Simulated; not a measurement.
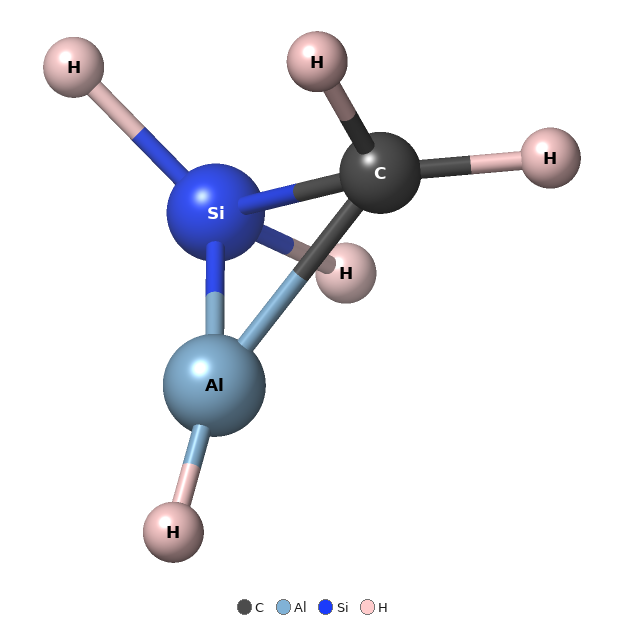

Starting geometry of the run.

The calculation was set up as follows.

```yaml
crystal:
  periodic: [false, false, false]
  atoms:
    - {symbol: C, position_ang: [-0.459749, 0.257803, -0.825703]}
    - {symbol: Al, position_ang: [0.184479, 0.802636, 0.851901]}
    - {symbol: Si, position_ang: [0.422112, -0.759760, 0.436685]}
    - {symbol: H, position_ang: [-1.631632, 0.078404, -0.832785]}
    - {symbol: H, position_ang: [-0.106901, 0.498672, -1.916733]}
    - {symbol: H, position_ang: [0.243940, 1.771118, 1.491226]}
    - {symbol: H, position_ang: [1.816488, -0.910759, -0.088984]}
    - {symbol: H, position_ang: [-0.468737, -1.738115, 0.884394]}
basis:
  gaussian: {orbitals: def2-SVP}
hamiltonian: {xc: pbe, dispersion: d4}
relax: {f_tol: 0.03, max_steps: 250}
```

It was started with:

```sh
dft run in.yaml --threads 2 --pin off --events-out ev --progress --plain --max-ram 4352MiB
```

Result (its end):

```
mean field -15576.34981526 eV, -572.4202976818 hartree, gradient 1.8e-5 eV, S^2 0.000000; 1 other end points of the search recorded, 0 dependent functions left out
the calculation of the forces begins
reference -15576.34985375 eV, -572.4202990963 hartree; 19, 19 occupied and 56, 56 virtual orbitals, 837 factors
Total energy: -15576.49778498 eV, -572.4257354688 hartree
Atom 0 at    -0.447477     0.307673    -0.752974 Å, force     0.019364    -0.002889    -0.008028 eV/Å
Atom 1 at     0.100242     1.203144     0.914113 Å, force    -0.002127     0.001255     0.005779 eV/Å
Atom 2 at     0.453783    -1.047085     0.324653 Å, force    -0.002843    -0.005156     0.004758 eV/Å
Atom 3 at    -1.549299     0.143485    -0.777757 Å, force    -0.010589     0.000550     0.001266 eV/Å
Atom 4 at    -0.096888     0.500527    -1.786602 Å, force    -0.005464     0.000829    -0.002098 eV/Å
Atom 5 at     0.077435     2.619152     1.653102 Å, force    -0.000080    -0.001265     0.000030 eV/Å
Atom 6 at     1.794903    -1.439662    -0.240841 Å, force     0.003620     0.002434    -0.003220 eV/Å
Atom 7 at    -0.332701    -2.287235     0.666306 Å, force    -0.001882     0.004243     0.001513 eV/Å
Dipole moment:    -0.077837     0.183193    -0.011182 e Å
```

Run time: the calculation behind this (8 atoms in its input) needed 13 s (wall time) on 2 threads of Arm Neoverse V1. The host was shared with other jobs. The program was a development build.
